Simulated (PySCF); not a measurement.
```xyz
15
charge 0, multiplicity 1
C    -2.2591   -0.1792    0.3618
C    -0.8744    0.2672   -0.0870
C     0.1731    0.0102    0.9923
O     1.4395    0.4773    0.6390
Si    2.4463    0.0248   -0.5432
H    -2.5619    0.3572    1.2582
H    -2.2620   -1.2440    0.5833
H    -2.9914    0.0122   -0.4182
H    -0.8790    1.3338   -0.3195
H    -0.5817   -0.2707   -0.9911
H    -0.1077    0.5324    1.9146
H     0.2220   -1.0652    1.2086
H     2.7157   -1.4165   -0.4913
H     1.9207    0.3268   -1.8792
H     3.5955    0.8416   -0.1926
```

Geometry: an end point of a reaction path computed with GFN2-xTB.

What structure does this define?

Formula C₃H₁₀OSi. As SMILES it reads `CCCO[SiH3]`. It has no ring. Among its groups: Si–H bond, Si–O bond. Coordination: 3 C tetrahedral; 1 O bent; 1 Si tetrahedral.

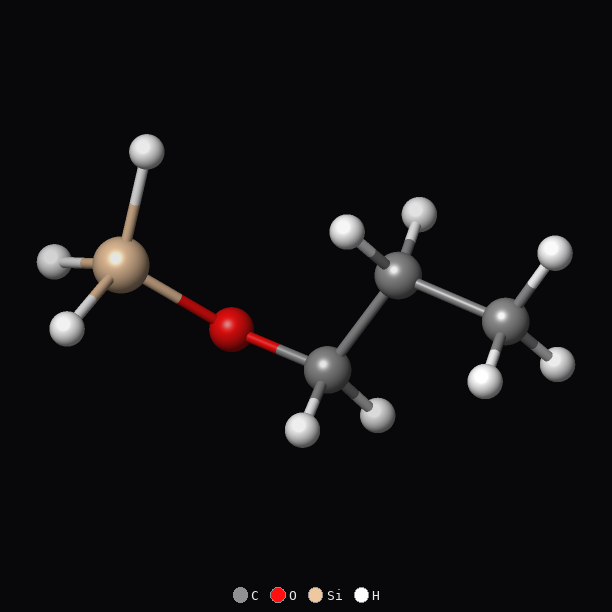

Run time: the PBE0/pcSseg-1 NMR shielding run behind this (15 atoms in its input) took 9.2 s (wall time) on one thread of AMD EPYC 9R14, with a peak memory of 0.72 GiB. The host was shared with other jobs, which can slow a run.
